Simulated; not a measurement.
## Geometry relaxation, with input and output: ZrH$_{2}$ClOF$_{3}$

System: ZrH$_{2}$ClOF$_{3}$.
Method: RKS B3LYP-D4/def2-SVP.

The input holds or restrains some coordinates. It belongs to a series of runs on one base structure; here: pulled along the bonds that form and break, towards end A.

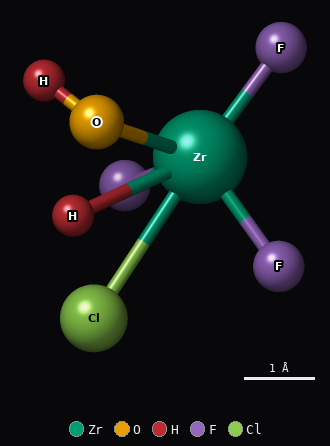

**Figure 1.** The structure as given in the input (ball-and-stick view, seen at a tilt). Sticks mark near contacts. Bond lengths as drawn: Cl–Zr 2.82 Å, F–Zr 1.98 Å, H–O 1.01 Å, H–Zr 2.55 Å and O–Zr 2.42 Å.

### Key numbers

```json
{"quantity": "outcome", "value": "converged under the restraints of the input"}
{"quantity": "total energy", "value": "−24031.4742 eV"}
{"quantity": "mean-field energy", "value": "−24031.2079 eV"}
{"quantity": "largest force (length of the vector) at the end, held atoms and coordinates included", "value": "1.536 eV/Å"}
{"quantity": "hardware", "value": "4 threads of Arm Neoverse V1, 24 GiB of memory available, shared host"}
{"quantity": "wall time", "value": "34 s (CPU time 2.1 min)"}
{"quantity": "peak memory", "value": "0.28 GiB"}
```

### Input file
```yaml
crystal:
  periodic: [false, false, false]
  atoms:
    - { symbol: Zr, position_ang: [0.0, 0.0, 0.0] }
    - { symbol: O, position_ang: [0.0, 0.0, 2.42] }
    - { symbol: H, position_ang: [-0.9095, -0.2814, 2.7571] }
    - { symbol: F, position_ang: [1.8671, 0.0, -0.6593] }
    - { symbol: F, position_ang: [-0.9326, 1.6157, -0.6593] }
    - { symbol: F, position_ang: [-0.9326, -1.6157, -0.6593] }
    - { symbol: Cl, position_ang: [1.4718, -2.235, 0.8892] }
    - { symbol: H, position_ang: [0.7582, -1.1514, 2.1491] }
basis:
  gaussian: { orbitals: def2-SVP }
hamiltonian:
  xc: b3lyp
  dispersion: d4
relax:
  f_tol: 0.15
  max_steps: 25
  restrain:
    - { distance: [0, 6], at: 3.72, k: 30.0 }
    - { distance: [7, 1], at: 2.21, k: 30.0 }
    - { distance: [0, 1], at: 2.07, k: 30.0 }
    - { distance: [7, 6], at: 1.37, k: 30.0 }
```

Run as:
```bash
dft run input.yaml --threads 4 --pin off --max-ram 5120MiB --backend cpu --events-out ev --progress --plain --runs-dir out
```

### The program's output
```
The last accepted step is kept in [file] (removed where the run ends without a failure and the disk answers)
Engine: dft, aarch64-unknown-linux-gnu
Functional definition: B3LYP
  parameter a0 = 0.2
  parameter ax = 0.72
  parameter ac = 0.81
  exchange = (1 - a0 - ax)*slater_x + ax*b88_x + a0*exact_x
  correlation = (1 - ac)*vwn_rpa_c + ac*lyp_c
1189 factors; integrals over basis functions are off by at most 3.0e-4 eV
mean field evaluation 1: about -24017.5544 eV, gradient 8.0e1 eV
mean field evaluation 2: about -23876.0271 eV, gradient 2.9e2 eV
mean field evaluation 4: about -24028.3806 eV, gradient 2.2e1 eV
mean field evaluation 8: about -24029.2780 eV, gradient 5.4e-1 eV
mean field evaluation 16: about -24029.2785 eV, gradient 5.2e-5 eV
mean field -24029.27852441 eV, -883.0596981422 hartree, gradient 1.5e-5 eV, S^2 0.000000; 0 other end points of the search recorded, 0 dependent functions left out
the calculation of the forces begins
reference -24029.27885564 eV, -883.0597103146 hartree; 33, 33 occupied and 82, 82 virtual orbitals, 1189 factors
relax step   1: F+E_penalty+E_count = -24029.57645554 eV  Δ(F+E_penalty+E_count) = +0.000e0 eV  max|allowed force component| = 2.413e0 eV/Å  E_restraint = 26.59430713 eV  max|allowed force component, restraints' pulls added| = 2.696e1 eV/Å  Δτ_max = 0.0000 Å  (30 SCF iters, accepted)
  distance Zr 0 - Cl 6 = 2.8199 Å
  distance H 7 - O 1 = 1.4050 Å
  distance Zr 0 - O 1 = 2.4200 Å
  distance H 7 - Cl 6 = 1.8085 Å
these checks for a lower state are left out or cut short: starts, cluster_reference, orbital_swaps, neighbouring_geometries, increment
1189 factors; integrals over basis functions are off by at most 3.9e-4 eV
mean field -24029.30903856 eV, -883.0608195166 hartree, gradient 1.6e-5 eV, S^2 0.000000; 0 other end points of the search recorded, 0 dependent functions left out
[... from here on the field's lines of each further geometry are left out, up to the last ...]
relax step   2: F+E_penalty+E_count = -24029.59824927 eV  Δ(F+E_penalty+E_count) = -2.179e-2 eV  max|allowed force component| = 4.275e0 eV/Å  E_restraint = 11.68830835 eV  max|allowed force component, restraints' pulls added| = 1.898e1 eV/Å  Δτ_max = 0.1942 Å  (37 SCF iters, accepted)
relax step   3: F+E_penalty+E_count = -24030.05596586 eV  Δ(F+E_penalty+E_count) = -4.577e-1 eV  max|allowed force component| = 5.361e0 eV/Å  E_restraint = 3.85647121 eV  max|allowed force component, restraints' pulls added| = 9.211e0 eV/Å  Δτ_max = 0.1902 Å  (38 SCF iters, accepted)
relax step   4: F+E_penalty+E_count = -24030.87784611 eV  Δ(F+E_penalty+E_count) = -8.219e-1 eV  max|allowed force component| = 3.764e0 eV/Å  E_restraint = 0.55798232 eV  max|allowed force component, restraints' pulls added| = 3.525e0 eV/Å  Δτ_max = 0.1949 Å  (31 SCF iters, accepted)
relax step   5: F+E_penalty+E_count = -24031.33925986 eV  Δ(F+E_penalty+E_count) = -4.614e-1 eV  max|allowed force component| = 1.510e0 eV/Å  E_restraint = 0.05462241 eV  max|allowed force component, restraints' pulls added| = 9.325e-1 eV/Å  Δτ_max = 0.1980 Å  (30 SCF iters, accepted)
relax step   6: F+E_penalty+E_count = -24031.39468608 eV  Δ(F+E_penalty+E_count) = -5.543e-2 eV  max|allowed force component| = 2.833e0 eV/Å  E_restraint = 0.04886367 eV  max|allowed force component, restraints' pulls added| = 1.476e0 eV/Å  Δτ_max = 0.2000 Å  (36 SCF iters, accepted)
relax step   7: F+E_penalty+E_count = -24031.43190425 eV  Δ(F+E_penalty+E_count) = -3.722e-2 eV  max|allowed force component| = 1.370e0 eV/Å  E_restraint = 0.05733642 eV  max|allowed force component, restraints' pulls added| = 2.391e-1 eV/Å  Δτ_max = 0.1999 Å  (29 SCF iters, accepted)
relax step   8: F+E_penalty+E_count = -24031.39175814 eV  Δ(F+E_penalty+E_count) = +4.015e-2 eV  max|allowed force component| = 1.556e0 eV/Å  E_restraint = 0.02970002 eV  max|allowed force component, restraints' pulls added| = 1.593e0 eV/Å  Δτ_max = 0.1946 Å  (29 SCF iters, rejected (line search))
relax step   9: F+E_penalty+E_count = -24031.45023238 eV  Δ(F+E_penalty+E_count) = -1.833e-2 eV  max|allowed force component| = 1.428e0 eV/Å  E_restraint = 0.05524288 eV  max|allowed force component, restraints' pulls added| = 1.829e-1 eV/Å  Δτ_max = 0.0973 Å  (30 SCF iters, accepted)
relax step  10: F+E_penalty+E_count = -24031.46137092 eV  Δ(F+E_penalty+E_count) = -1.114e-2 eV  max|allowed force component| = 1.481e0 eV/Å  E_restraint = 0.05400582 eV  max|allowed force component, restraints' pulls added| = 1.051e-1 eV/Å  Δτ_max = 0.1000 Å  (30 SCF iters, accepted)
relax step  11: F+E_penalty+E_count = -24031.45161958 eV  Δ(F+E_penalty+E_count) = +9.751e-3 eV  max|allowed force component| = 1.451e0 eV/Å  E_restraint = 0.05301677 eV  max|allowed force component, restraints' pulls added| = 9.091e-1 eV/Å  Δτ_max = 0.1463 Å  (29 SCF iters, rejected (line search))
relax step  12: F+E_penalty+E_count = -24031.46488377 eV  Δ(F+E_penalty+E_count) = -3.513e-3 eV  max|allowed force component| = 1.509e0 eV/Å  E_restraint = 0.05375990 eV  max|allowed force component, restraints' pulls added| = 2.472e-1 eV/Å  Δτ_max = 0.0711 Å  (30 SCF iters, accepted)
relax step  13: F+E_penalty+E_count = -24031.46961612 eV  Δ(F+E_penalty+E_count) = -4.732e-3 eV  max|allowed force component| = 1.529e0 eV/Å  E_restraint = 0.05341956 eV  max|allowed force component, restraints' pulls added| = 6.798e-2 eV/Å  Δτ_max = 0.0750 Å  (30 SCF iters, accepted)
relax step  14: F+E_penalty+E_count = -24031.46801752 eV  Δ(F+E_penalty+E_count) = +1.599e-3 eV  max|allowed force component| = 1.497e0 eV/Å  E_restraint = 0.05250347 eV  max|allowed force component, restraints' pulls added| = 5.058e-1 eV/Å  Δτ_max = 0.1083 Å  (30 SCF iters, rejected (line search))
the calculation of the forces begins
reference -24031.20793693 eV, -883.1306027444 hartree; 33, 33 occupied and 82, 82 virtual orbitals, 1189 factors
relax step  15: F+E_penalty+E_count = -24031.47389575 eV  Δ(F+E_penalty+E_count) = -4.280e-3 eV  max|allowed force component| = 1.518e0 eV/Å  E_restraint = 0.05586565 eV  max|allowed force component, restraints' pulls added| = 4.647e-2 eV/Å  Δτ_max = 0.0516 Å  (30 SCF iters, accepted)
  distance Zr 0 - Cl 6 = 3.7151 Å
  distance H 7 - O 1 = 2.2047 Å
  distance Zr 0 - O 1 = 2.0209 Å
  distance H 7 - Cl 6 = 1.3345 Å
1189 factors; integrals over basis functions are off by at most 6.8e-4 eV
mean field evaluation 128: about -24031.1703 eV, gradient 5.2e-1 eV
```

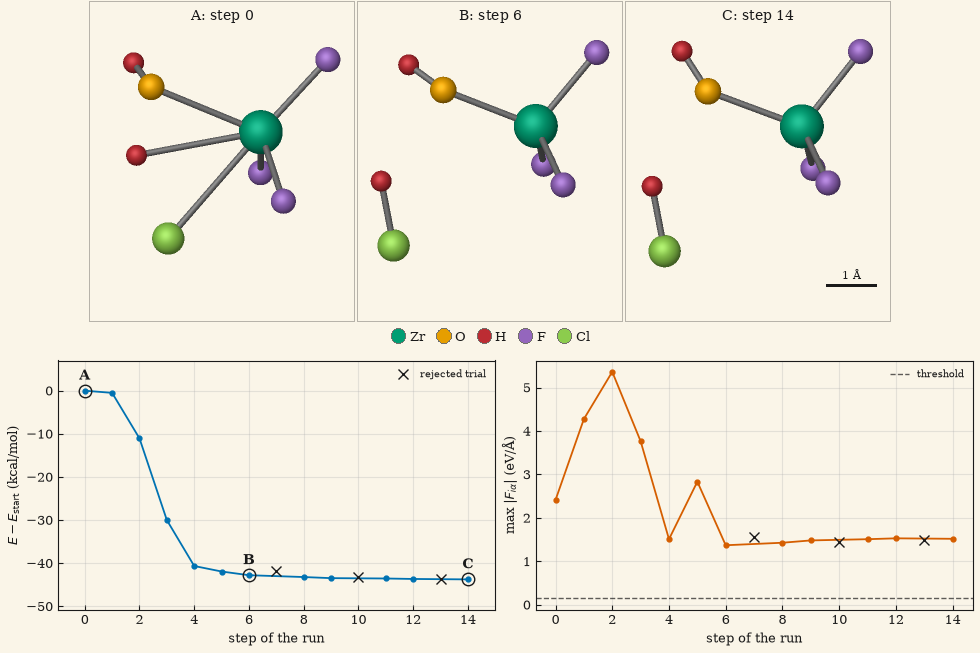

**Figure 2.** Frames of the restrained relaxation (ball-and-stick view, seen at a tilt) above the curves, on which the letters mark them (the first geometry is step 0 here and step 1 in the log).

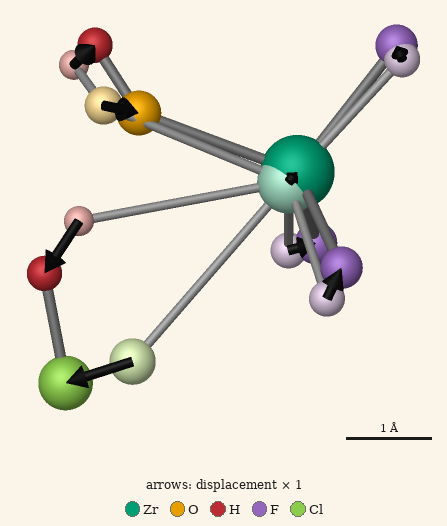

**Figure 3.** Start (faint) and end (solid) with the displacements as black arrows, at true length (ball-and-stick view, seen at a tilt). The two geometries are laid on each other by the best rigid fit. Over 14 geometry steps the energy falls by 43.8 kcal/mol. The largest force component goes from 2.4 to 1.5 eV/Å. The line search rejected the trial steps at points 7, 10, 13 (counted from 0) and went back. The atom that moves furthest after the best rigid fit is Cl7 (0.83 Å). Largest moves by element: Cl 0.83 Å, H 0.75 Å, O 0.51 Å, F 0.41 Å, Zr 0.16 Å. Distances before and after: Zr1–Cl7 2.820 → 3.715 Å, Zr1–H8 2.553 → 3.243 Å, Cl7–H8 1.809 → 1.334 Å, Zr1–O2 2.420 → 2.021 Å. New bonds form: Cl7–H8 (1.81 → 1.33 Å). Bonds break: Zr1–Cl7 (2.82 → 3.72 Å). Among the angles that change: Zr1–O2–H3 109.5° → 140.6°, F5–Zr1–F6 109.5° → 106.0°, F4–Zr1–F6 109.5° → 112.3°. (Atoms are counted from 1 in the order of the input.)

```
mean field -24031.20760551 eV, -883.1305905649 hartree, gradient 6.9e-6 eV, S^2 0.000000; 1 other end points of the search recorded, 0 dependent functions left out
the calculation of the forces begins
reference -24031.20793693 eV, -883.1306027444 hartree; 33, 33 occupied and 82, 82 virtual orbitals, 1189 factors
Total energy: -24031.47422717 eV, -883.1403887302 hartree
Atom 0 at    -0.128906     0.101639    -0.052131 Å, force     0.029423    -0.228252     1.518401 eV/Å
Atom 1 at    -0.188434    -0.063124     1.961171 Å, force     0.099780    -0.002281    -1.411768 eV/Å
Atom 2 at    -0.726105     0.204940     2.715373 Å, force     0.037952    -0.001271    -0.029540 eV/Å
Atom 3 at     1.652046     0.368595    -0.675702 Å, force    -0.000693     0.000672     0.001961 eV/Å
Atom 4 at    -1.137376     1.642267    -0.531297 Å, force    -0.001138    -0.002560     0.002991 eV/Å
Atom 5 at    -0.982128    -1.370927    -0.909694 Å, force     0.004688    -0.002355    -0.002257 eV/Å
Atom 6 at     1.725141    -2.727892     1.483491 Å, force    -0.529676     0.788283     0.503701 eV/Å
Atom 7 at     1.108161    -1.823299     2.246288 Å, force     0.359665    -0.552237    -0.583487 eV/Å
Dipole moment:    -0.265270     0.198799     0.545927 e Å
```

### Trajectory as extended XYZ (Å, eV, eV/Å), 15 frames, from step=1 to step=15
```
8
Properties=species:S:1:pos:R:3:forces:R:3 step=1 energy=-24029.57646
Zr    0.0000    0.0000    0.0000    1.6481  -2.1018   0.0502
O     0.0000    0.0000    2.4200   -0.3976  -2.0434  -2.3692
H    -0.9095   -0.2814    2.7571    1.5593   0.2921  -0.3541
F     1.8671    0.0000   -0.6593   -2.4009   1.1739   0.1451
F    -0.9326    1.6157   -0.6593    0.8388  -1.5281   0.7147
F    -0.9326   -1.6157   -0.6593    0.3614   2.4126   0.4207
Cl    1.4718   -2.2350    0.8892   -0.9664   1.0798   1.8194
H     0.7582   -1.1514    2.1491   -0.6427   0.7149  -0.4268
8
Properties=species:S:1:pos:R:3:forces:R:3 step=2 energy=-24029.59825
Zr   -0.0708    0.1107    0.0188    2.8288  -4.2749   1.2572
O    -0.0676    0.0864    2.3338   -0.8328  -1.2728  -2.5268
H    -0.9019   -0.2788    2.7563    1.2163   0.5791  -0.5474
F     1.8303    0.0146   -0.6536   -2.8165   0.9989   0.6209
F    -0.9365    1.6213   -0.6601   -0.3511   0.5109  -0.2039
F    -0.9262   -1.5806   -0.6515    0.5565   2.7079   0.7129
Cl    1.5408   -2.3436    1.0287   -1.3769   1.8688   2.2259
H     0.8543   -1.2977    2.0651    0.7758  -1.1178  -1.5388
8
Properties=species:S:1:pos:R:3:forces:R:3 step=3 energy=-24030.05597
Zr   -0.1186    0.1807    0.0429    3.4040  -5.3614   1.8880
O    -0.1427    0.1721    2.2497   -0.9910  -0.9576  -2.4014
H    -0.8915   -0.2698    2.7480    1.0802   0.7524  -0.7043
F     1.7913    0.0262   -0.6415   -2.7875   0.9010   0.8349
F    -0.9485    1.6406   -0.6686   -1.1140   1.8456  -0.8642
F    -0.9183   -1.5442   -0.6400    0.5423   2.6398   0.8268
Cl    1.5928   -2.4247    1.1338   -1.2548   1.7653   1.8892
H     0.9579   -1.4485    2.0132    1.1209  -1.5851  -1.4691
8
Properties=species:S:1:pos:R:3:forces:R:3 step=4 energy=-24030.87785
Zr   -0.1508    0.2212    0.0520    2.4800  -3.7641   1.3204
O    -0.2035    0.2027    2.1302   -0.9107  -0.8140  -1.4010
H    -0.8690   -0.2457    2.7231    0.9523   0.7474  -0.7799
F     1.7137    0.0563   -0.6132   -1.8784   0.6636   0.6735
F    -0.9811    1.6941   -0.6934   -0.8318   1.3546  -0.6194
F    -0.9119   -1.4702   -0.6156    0.2306   1.7285   0.5683
Cl    1.6722   -2.5478    1.2624   -0.7833   1.1261   0.9658
H     1.0527   -1.5783    1.9921    0.7413  -1.0422  -0.7278
8
Properties=species:S:1:pos:R:3:forces:R:3 step=5 energy=-24031.33926
Zr   -0.1437    0.1983   -0.0007    0.3141  -0.5453   1.5097
O    -0.1972    0.1416    2.0217   -0.7484  -0.6193  -0.5913
H    -0.8472   -0.2126    2.6827    0.8488   0.5588  -0.8071
F     1.6569    0.1538   -0.6038    0.0764   0.2083  -0.0216
F    -1.0171    1.7384   -0.6913   -0.1592   0.1831  -0.0669
F    -0.9850   -1.3837   -0.6281   -0.2352   0.0459  -0.1092
Cl    1.7343   -2.6577    1.4150   -0.5815   0.9034   0.5265
H     1.1213   -1.6460    2.0419    0.4850  -0.7349  -0.4401
8
Properties=species:S:1:pos:R:3:forces:R:3 step=6 energy=-24031.39469
Zr   -0.1216    0.1620   -0.0502   -0.1661  -0.0614   1.7002
O    -0.1587    0.0294    1.9688    1.4719   0.3527  -2.8333
H    -0.8110   -0.1277    2.6150   -1.3363  -0.2708   1.3992
F     1.6624    0.3012   -0.6795    0.2197   0.0441  -0.0728
F    -1.0832    1.7226   -0.5993    0.0649  -0.1835   0.0406
F    -1.0192   -1.3634   -0.7335   -0.1310  -0.0578  -0.1838
Cl    1.6217   -2.7318    1.5083   -0.3211   0.9552   0.5237
H     1.2321   -1.6601    2.2078    0.1979  -0.7783  -0.5739
8
Properties=species:S:1:pos:R:3:forces:R:3 step=7 energy=-24031.43190
Zr   -0.1220    0.1403   -0.0753    0.0933   0.0166   1.3701
O    -0.1126    0.0460    1.9398    0.0169  -0.1309  -1.3511
H    -0.7043   -0.1577    2.6723   -0.0633   0.1262   0.0156
F     1.6480    0.3680   -0.7534   -0.0917  -0.0481   0.0469
F    -1.1044    1.6955   -0.5889    0.0689  -0.1596   0.0635
F    -1.0508   -1.3289   -0.8588    0.0320   0.0251   0.0141
Cl    1.6574   -2.6848    1.5602   -0.4981   0.8164   0.5953
H     1.1111   -1.7462    2.3416    0.4418  -0.6457  -0.7542
8
Properties=species:S:1:pos:R:3:forces:R:3 step=8 energy=-24031.39176 accepted=F
Zr   -0.1098    0.1112   -0.0510   -0.1880   0.1575   1.4881
O    -0.1497    0.0160    1.9740   -0.0898  -0.1199  -1.2582
H    -0.8175   -0.0401    2.6777    0.2783   0.0592  -0.2657
F     1.6665    0.3484   -0.7006    0.0019  -0.0546   0.0333
F    -1.0952    1.6700   -0.5627    0.1489  -0.2639   0.0883
F    -1.0425   -1.3406   -0.8560    0.0254  -0.0137  -0.0147
Cl    1.6235   -2.7717    1.5245   -0.5116   1.5558   0.8241
H     1.2470   -1.6609    2.2315    0.3348  -1.3206  -0.8951
8
Properties=species:S:1:pos:R:3:forces:R:3 step=9 energy=-24031.45023
Zr   -0.1218    0.1281   -0.0645    0.0885  -0.0535   1.4280
O    -0.1276    0.0296    1.9521   -0.0067  -0.1440  -1.3213
H    -0.7503   -0.0726    2.6821    0.0249   0.0997  -0.0446
F     1.6544    0.3460   -0.7239   -0.0480  -0.0274   0.0213
F    -1.1008    1.6825   -0.5743    0.0306  -0.0844   0.0327
F    -1.0483   -1.3341   -0.8622    0.0183   0.0053   0.0088
Cl    1.6852   -2.6994    1.5342   -0.5044   0.8391   0.5580
H     1.1317   -1.7479    2.2940    0.3967  -0.6346  -0.6829
8
Properties=species:S:1:pos:R:3:forces:R:3 step=10 energy=-24031.46137
Zr   -0.1211    0.1184   -0.0563    0.0685  -0.1449   1.4811
O    -0.1436    0.0038    1.9613    0.0066  -0.0984  -1.3499
H    -0.7728    0.0242    2.6934    0.0690   0.0533  -0.0671
F     1.6587    0.3419   -0.7015   -0.0238  -0.0134   0.0099
F    -1.1089    1.6661   -0.5597    0.0056  -0.0259   0.0135
F    -1.0325   -1.3442   -0.8708    0.0173   0.0062   0.0082
Cl    1.6994   -2.7170    1.5108   -0.4919   0.8355   0.5196
H     1.1434   -1.7609    2.2604    0.3488  -0.6124  -0.6154
8
Properties=species:S:1:pos:R:3:forces:R:3 step=11 energy=-24031.45162 accepted=F
Zr   -0.1215    0.1002   -0.0514    0.0464  -0.1888   1.4515
O    -0.1607   -0.0416    1.9653   -0.6622   0.2048  -0.5213
H    -0.7804    0.1697    2.7069    0.7809  -0.2470  -0.9091
F     1.6614    0.3524   -0.6809   -0.0476  -0.0147   0.0098
F    -1.1278    1.6426   -0.5314    0.0155  -0.0109   0.0139
F    -1.0138   -1.3559   -0.9015    0.0416   0.0150   0.0301
Cl    1.7259   -2.7333    1.4874   -0.5175   0.8236   0.5025
H     1.1394   -1.8018    2.2431    0.3429  -0.5821  -0.5774
8
Properties=species:S:1:pos:R:3:forces:R:3 step=12 energy=-24031.46488
Zr   -0.1216    0.1128   -0.0534    0.0474  -0.1974   1.5093
O    -0.1544   -0.0238    1.9637   -0.1261  -0.0084  -1.1887
H    -0.7836    0.0945    2.6927    0.2311  -0.0103  -0.2373
F     1.6595    0.3423   -0.6909   -0.0002  -0.0027  -0.0007
F    -1.1170    1.6587   -0.5447   -0.0007  -0.0060   0.0066
F    -1.0202   -1.3512   -0.8783    0.0081  -0.0018  -0.0051
Cl    1.7055   -2.7267    1.4963   -0.4756   0.8254   0.5074
H     1.1540   -1.7744    2.2521    0.3159  -0.5988  -0.5916
8
Properties=species:S:1:pos:R:3:forces:R:3 step=13 energy=-24031.46962
Zr   -0.1263    0.1072   -0.0539    0.0350  -0.2246   1.5293
O    -0.1755   -0.0470    1.9609    0.0597  -0.0122  -1.3795
H    -0.7497    0.1595    2.7087    0.0654   0.0030  -0.0637
F     1.6547    0.3529   -0.6852   -0.0004   0.0053   0.0009
F    -1.1279    1.6523   -0.5351    0.0011  -0.0100   0.0002
F    -0.9970   -1.3638   -0.8967    0.0039   0.0065  -0.0030
Cl    1.7241   -2.7218    1.4871   -0.5367   0.8189   0.5324
H     1.1201   -1.8071    2.2516    0.3721  -0.5870  -0.6165
8
Properties=species:S:1:pos:R:3:forces:R:3 step=14 energy=-24031.46802 accepted=F
Zr   -0.1320    0.0974   -0.0521    0.0012  -0.2538   1.4973
O    -0.2069   -0.0800    1.9593   -0.1542   0.1979  -0.9518
H    -0.6969    0.2502    2.7353    0.3142  -0.1994  -0.4935
F     1.6482    0.3783   -0.6722   -0.0016   0.0066   0.0091
F    -1.1448    1.6356   -0.5300    0.0043  -0.0032   0.0056
F    -0.9651   -1.3784   -0.9251    0.0110   0.0106   0.0126
Cl    1.7383   -2.7248    1.4778   -0.6098   0.8288   0.5585
H     1.0816   -1.8461    2.2445    0.4348  -0.5873  -0.6378
8
Properties=species:S:1:pos:R:3:forces:R:3 step=15 energy=-24031.47390
Zr   -0.1289    0.1016   -0.0521    0.0294  -0.2283   1.5184
O    -0.1884   -0.0631    1.9612    0.0998  -0.0023  -1.4118
H    -0.7261    0.2049    2.7154    0.0380  -0.0013  -0.0295
F     1.6520    0.3686   -0.6757   -0.0007   0.0007   0.0020
F    -1.1374    1.6423   -0.5313   -0.0011  -0.0026   0.0030
F    -0.9821   -1.3709   -0.9097    0.0047  -0.0024  -0.0023
Cl    1.7251   -2.7279    1.4835   -0.5297   0.7883   0.5037
H     1.1082   -1.8233    2.2463    0.3597  -0.5522  -0.5835
```
